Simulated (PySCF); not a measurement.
# Run report: CH$_{2}$F$_{3}$Si (charge +1), geometry relaxation

System: CH$_{2}$F$_{3}$Si, charge +1, SMILES FC[Si](F)=[F+].
Method: PBE0-D3(BJ)/def2-SVP geometry optimisation, gas phase (PySCF 2.14.0).

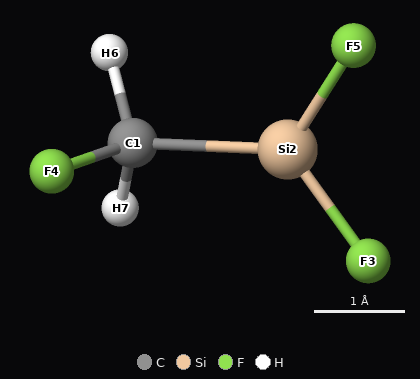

*The structure as given in the input (ball-and-stick view, seen at a tilt; atoms are numbered from 1 in the order of the input).*

## Input file
```
{"job": {"xc": "PBE0", "basis": "def2-SVP", "d3": "d3bj", "grid": 1, "kind": "geom"}, "charge": 1, "multiplicity": 1}
C      0.576138     0.611617    -0.198746
Si    -0.949229    -0.469649     0.151773
F     -1.869721    -1.177237    -0.881829
F      0.149579     1.883501    -0.452746
F     -1.616834    -0.694853     1.537444
H      1.261412     0.673527     0.669666
H      1.143662     0.281869    -1.090807
```

The first line tells a small driver script what to run in PySCF; the rest is the geometry in Å.

Hardware: 1 CPU thread, shared host.

Run as:
```bash
OMP_NUM_THREADS=1 python <driver script> task.json out
```

## The program's output
```
step   0  E = -627.26584908  max force = 0.025188
step   1  E = -627.27123616  max force = 0.004018
step   2  E = -627.27147750  max force = 0.001774
step   3  E = -627.27150454  max force = 0.000712
step   4  E = -627.27152697  max force = 0.000579
step   5  E = -627.27154400  max force = 0.001079
step   6  E = -627.27156468  max force = 0.000964
step   7  E = -627.27158257  max force = 0.000305
step   8  E = -627.27160222  max force = 0.000527
step   9  E = -627.27164998  max force = 0.001610
step  10  E = -627.27167115  max force = 0.000624
step  11  E = -627.27171415  max force = 0.001313
step  12  E = -627.27182107  max force = 0.004591
step  13  E = -627.27059676  max force = 0.024044
step  14  E = -627.27173576  max force = 0.012327
step  15  E = -627.27207604  max force = 0.011214
step  16  E = -627.27371980  max force = 0.005209
step  17  E = -627.27464629  max force = 0.004288
step  18  E = -627.27522227  max force = 0.005205
step  19  E = -627.27536404  max force = 0.001827
step  20  E = -627.27540033  max force = 0.000927
step  21  E = -627.27541078  max force = 0.000301
optimisation converged
```

## Trajectory as extended XYZ (Å, eV, eV/Å), 15 of the 22 frames kept, from step=0 to step=21
```
7
Properties=species:S:1:pos:R:3:forces:R:3 step=0 energy=-17068.77316
C     0.5761    0.6116   -0.1988    0.5725   1.2952  -0.3414
Si   -0.9492   -0.4697    0.1518    0.0145   0.2510  -0.0175
F    -1.8697   -1.1772   -0.8818    0.0853  -0.0900  -0.7698
F     0.1496    1.8835   -0.4527   -0.4882  -0.5204   0.1351
F    -1.6168   -0.6948    1.5374    0.2366   0.1760   0.7282
H     1.2614    0.6735    0.6697   -0.2171  -0.5625   0.1192
H     1.1437    0.2819   -1.0908   -0.2038  -0.5493   0.1462
7
Properties=species:S:1:pos:R:3:forces:R:3 step=2 energy=-17068.92631
C     0.5719    0.6269   -0.2073   -0.0912  -0.0188  -0.0523
Si   -0.9396   -0.4481    0.1667    0.0297  -0.0042   0.0035
F    -1.7976   -1.1269   -0.9495    0.0094   0.0241  -0.0027
F     0.0452    1.8468   -0.4610    0.0209   0.0008  -0.0034
F    -1.5132   -0.6374    1.6070   -0.0043  -0.0127   0.0476
H     1.2424    0.6385    0.6700   -0.0066  -0.0086   0.0063
H     1.0857    0.2089   -1.0912    0.0420   0.0194   0.0010
7
Properties=species:S:1:pos:R:3:forces:R:3 step=3 energy=-17068.92705
C     0.5688    0.6269   -0.2113   -0.0366   0.0019  -0.0208
Si   -0.9381   -0.4495    0.1704    0.0046  -0.0018   0.0001
F    -1.7996   -1.1227   -0.9462   -0.0033   0.0109   0.0016
F     0.0429    1.8468   -0.4656    0.0104  -0.0080  -0.0036
F    -1.5057   -0.6425    1.6132    0.0115  -0.0106   0.0137
H     1.2380    0.6390    0.6672   -0.0004   0.0018   0.0056
H     1.0885    0.2109   -1.0930    0.0138   0.0058   0.0035
7
Properties=species:S:1:pos:R:3:forces:R:3 step=4 energy=-17068.92766
C     0.5641    0.6284   -0.2175    0.0298   0.0202   0.0115
Si   -0.9358   -0.4513    0.1741   -0.0226  -0.0106   0.0059
F    -1.8099   -1.1173   -0.9367   -0.0085   0.0027  -0.0004
F     0.0379    1.8469   -0.4761   -0.0041  -0.0063  -0.0059
F    -1.4849   -0.6557    1.6231    0.0208  -0.0056  -0.0136
H     1.2313    0.6442    0.6629   -0.0029   0.0106   0.0011
H     1.0920    0.2136   -1.0950   -0.0125  -0.0109   0.0015
7
Properties=species:S:1:pos:R:3:forces:R:3 step=6 energy=-17068.92869
C     0.5558    0.6357   -0.2281    0.0496   0.0148   0.0248
Si   -0.9301   -0.4562    0.1836   -0.0126  -0.0033   0.0049
F    -1.8365   -1.0992   -0.9144   -0.0049  -0.0038  -0.0002
F     0.0214    1.8436   -0.5125   -0.0101  -0.0041  -0.0096
F    -1.4280   -0.6974    1.6455    0.0000  -0.0012  -0.0159
H     1.2188    0.6729    0.6552   -0.0059   0.0153  -0.0047
H     1.0935    0.2095   -1.0945   -0.0161  -0.0176   0.0008
7
Properties=species:S:1:pos:R:3:forces:R:3 step=8 energy=-17068.92971
C     0.5519    0.6428   -0.2340   -0.0271  -0.0196  -0.0075
Si   -0.9244   -0.4590    0.1984    0.0251   0.0209  -0.0013
F    -1.8568   -1.0746   -0.8936    0.0033  -0.0035   0.0025
F     0.0030    1.8291   -0.5732   -0.0012   0.0040  -0.0104
F    -1.3825   -0.7397    1.6659   -0.0175  -0.0038   0.0059
H     1.2070    0.7245    0.6514   -0.0005   0.0042   0.0032
H     1.0966    0.1857   -1.0801    0.0179  -0.0022   0.0076
7
Properties=species:S:1:pos:R:3:forces:R:3 step=9 energy=-17068.93101
C     0.5461    0.6506   -0.2412   -0.0828  -0.0341  -0.0277
Si   -0.9172   -0.4604    0.2171    0.0348   0.0338  -0.0051
F    -1.8780   -1.0458   -0.8670    0.0086  -0.0004   0.0047
F    -0.0178    1.8046   -0.6562    0.0034   0.0024  -0.0163
F    -1.3333   -0.7873    1.6874   -0.0069  -0.0115   0.0165
H     1.1855    0.7925    0.6476    0.0034  -0.0015   0.0134
H     1.1096    0.1546   -1.0530    0.0396   0.0113   0.0145
7
Properties=species:S:1:pos:R:3:forces:R:3 step=10 energy=-17068.93158
C     0.5433    0.6511   -0.2425   -0.0321  -0.0084  -0.0043
Si   -0.9161   -0.4607    0.2181    0.0154   0.0133  -0.0081
F    -1.8751   -1.0480   -0.8664    0.0004  -0.0038   0.0063
F    -0.0206    1.8030   -0.6634   -0.0016  -0.0041  -0.0134
F    -1.3311   -0.7897    1.6887    0.0024  -0.0045  -0.0016
H     1.1787    0.7965    0.6491   -0.0018   0.0097   0.0071
H     1.1159    0.1566   -1.0489    0.0173  -0.0022   0.0140
7
Properties=species:S:1:pos:R:3:forces:R:3 step=12 energy=-17068.93566
C     0.5171    0.6688   -0.2490    0.2361   0.1607   0.0797
Si   -0.8985   -0.4733    0.2182   -0.1239  -0.1403   0.0247
F    -1.8565   -1.0914   -0.8488   -0.0144   0.0085  -0.0093
F    -0.0641    1.7698   -0.7705   -0.0091  -0.0501  -0.0106
F    -1.2794   -0.8252    1.6940    0.0488   0.0211  -0.0450
H     1.0932    0.8888    0.6703   -0.0555   0.0669  -0.0288
H     1.1830    0.1713   -0.9794   -0.0818  -0.0667  -0.0107
7
Properties=species:S:1:pos:R:3:forces:R:3 step=14 energy=-17068.93334
C     0.4505    0.7103   -0.2729    0.6013   0.6339   0.1901
Si   -0.8468   -0.5091    0.2319   -0.2917  -0.5476   0.1364
F    -1.8075   -1.2015   -0.7836   -0.0610   0.0419  -0.0451
F    -0.1486    1.6217   -1.0659   -0.0207  -0.0422   0.0239
F    -1.1150   -0.9080    1.7227    0.1127   0.0659  -0.1376
H     0.8364    1.1460    0.6749   -0.1435   0.1299  -0.1293
H     1.3258    0.2494   -0.7725   -0.1972  -0.2818  -0.0383
7
Properties=species:S:1:pos:R:3:forces:R:3 step=15 energy=-17068.94260
C     0.4523    0.7149   -0.2699    0.4942   0.5767   0.1746
Si   -0.8471   -0.5141    0.2304   -0.2502  -0.4189   0.0994
F    -1.8101   -1.1956   -0.7904   -0.0505   0.0280  -0.0370
F    -0.1452    1.6301   -1.0606    0.0170  -0.1091   0.0424
F    -1.1147   -0.9189    1.7191    0.1074   0.0428  -0.1160
H     0.8389    1.1506    0.6768   -0.1316   0.1031  -0.1157
H     1.3206    0.2418   -0.7707   -0.1863  -0.2225  -0.0477
7
Properties=species:S:1:pos:R:3:forces:R:3 step=16 energy=-17068.98733
C     0.4182    0.7760   -0.2604   -0.0118   0.2253   0.0214
Si   -0.8207   -0.5578    0.2290   -0.0495   0.0855  -0.0476
F    -1.7985   -1.2225   -0.7898   -0.0138  -0.0102  -0.0070
F    -0.1378    1.5751   -1.1889    0.1206  -0.2679   0.1277
F    -0.9784   -1.0531    1.7033    0.0462  -0.0376  -0.0136
H     0.6782    1.3238    0.6675   -0.0385   0.0004  -0.0318
H     1.3339    0.2672   -0.6261   -0.0533   0.0044  -0.0491
7
Properties=species:S:1:pos:R:3:forces:R:3 step=18 energy=-17069.02821
C     0.2704    0.8756   -0.2974    0.1185  -0.0796   0.2676
Si   -0.7120   -0.6294    0.2539    0.0288   0.0049  -0.1105
F    -1.7571   -1.3826   -0.6269   -0.0255   0.0106  -0.0138
F     0.0077    1.1971   -1.5595   -0.0756   0.0032  -0.1322
F    -0.4705   -1.2355    1.6734   -0.0099   0.0022   0.0680
H     0.0219    1.6847    0.4208    0.0007   0.0170  -0.0325
H     1.3344    0.5988   -0.1297   -0.0369   0.0418  -0.0467
7
Properties=species:S:1:pos:R:3:forces:R:3 step=20 energy=-17069.03306
C     0.2962    0.8582   -0.2874    0.0402   0.0207   0.0477
Si   -0.7211   -0.6222    0.2539   -0.0030  -0.0277   0.0110
F    -1.7639   -1.3447   -0.6551    0.0011   0.0095   0.0030
F    -0.0398    1.2199   -1.5268   -0.0255   0.0001  -0.0217
F    -0.5505   -1.2159    1.6902    0.0020  -0.0007  -0.0137
H     0.1132    1.6574    0.4606   -0.0057  -0.0004  -0.0154
H     1.3609    0.5561   -0.2007   -0.0091  -0.0016  -0.0109
7
Properties=species:S:1:pos:R:3:forces:R:3 step=21 energy=-17069.03334
C     0.2953    0.8593   -0.2864    0.0122   0.0075   0.0027
Si   -0.7161   -0.6244    0.2575    0.0013  -0.0070   0.0155
F    -1.7641   -1.3386   -0.6518   -0.0003  -0.0033   0.0047
F    -0.0493    1.2098   -1.5279   -0.0090   0.0083  -0.0076
F    -0.5402   -1.2234    1.6907   -0.0016  -0.0102  -0.0058
H     0.1075    1.6624    0.4556    0.0009   0.0001  -0.0040
H     1.3617    0.5637   -0.2031   -0.0035   0.0046  -0.0055
```

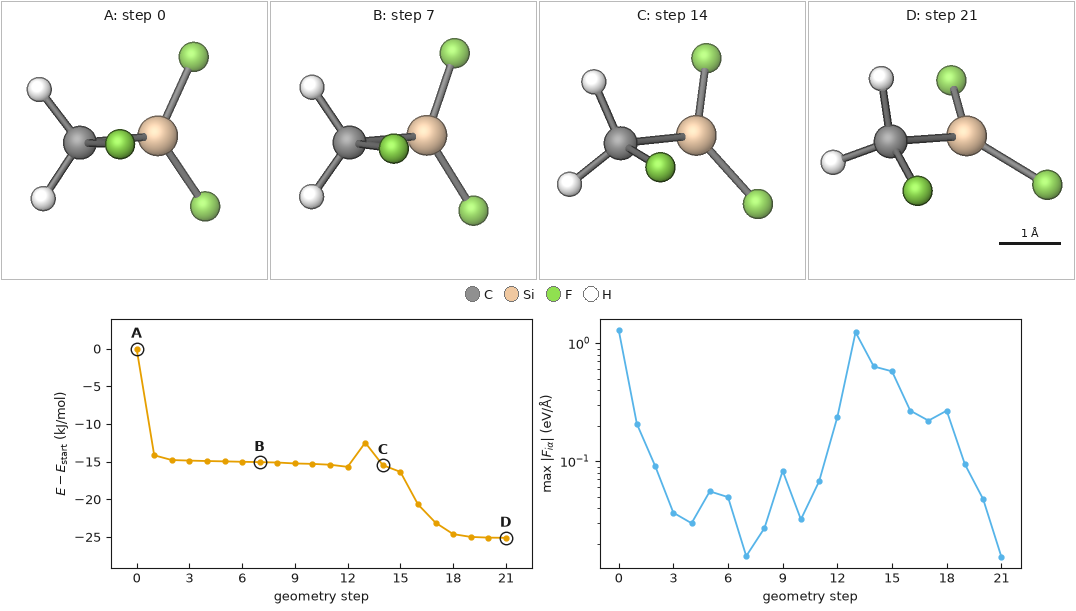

*Frames of the relaxation (ball-and-stick view, seen at a tilt) above the curves, on which the letters mark them (steps are counted from 0).*

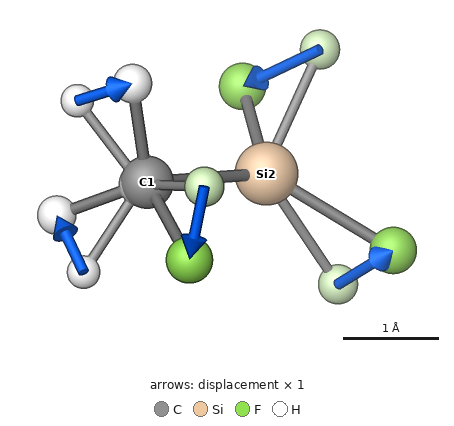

*Start (faint) and end (solid) with the displacements as blue arrows, at true length (ball-and-stick view, seen at a tilt). The two geometries are laid on each other by the best rigid fit.*

Over 21 geometry steps the energy falls by 25.1 kJ/mol. Largest force component: 1.3 eV/Å at the start, 0.015 eV/Å at the end. F5 moves most after the best rigid fit: 1.08 Å. By element the largest moves are F 1.08 Å, H 0.76 Å, C 0.08 Å, Si 0.06 Å. Distances before and after: C1–F4 1.365 → 1.335 Å, C1–Si2 1.902 → 1.876 Å, Si2–F3 1.554 → 1.561 Å. Among the angles that change: F3–Si2–F5 105.8° → 115.7°, F4–C1–H6 106.7° → 112.8°, Si2–C1–H6 112.5° → 106.7°. (Atoms are counted from 1 in the order of the input.)

## Summary

| quantity | value |
| --- | --- |
| outcome | converged |
| total energy | −627.275411 hartree |
| point group | Cs |
| wall time | 65 s |
| peak memory | 0.46 GiB |

Hardware: one thread of Arm Neoverse N1. The machine was shared with other jobs.
